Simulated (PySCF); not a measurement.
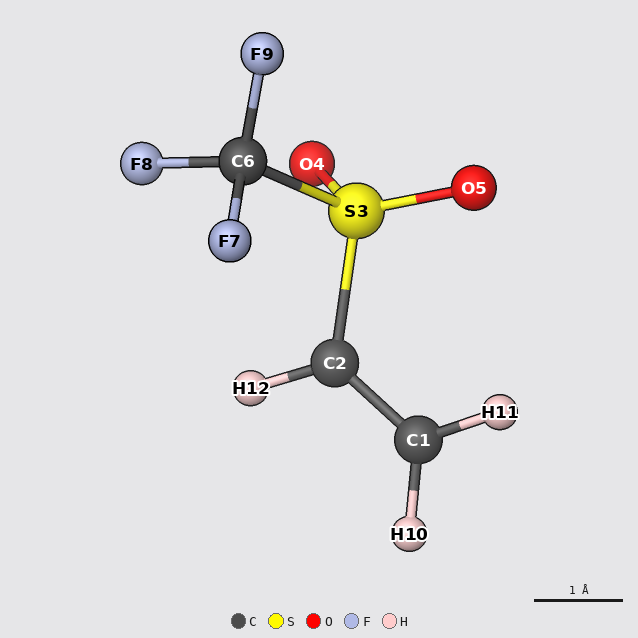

Geometry: a frame of a GFN2-xTB molecular-dynamics simulation, not a minimum.

List the bonds and their lengths.

```tsv
bond	length (Å)	order
C1–C2	1.327	double
C1–H10	1.094	single
C1–H11	1.077	single
C2–S3	1.778	single
C2–H12	1.077	single
S3–O4	1.439	double
S3–O5	1.447	double
S3–C6	1.873	single
C6–F7	1.349	single
C6–F8	1.348	single
C6–F9	1.349	single
```

Run time: the PBE0/pcSseg-1 NMR shielding run behind this (12 atoms in its input) needed 64 s of wall time on one thread (processor not recorded).
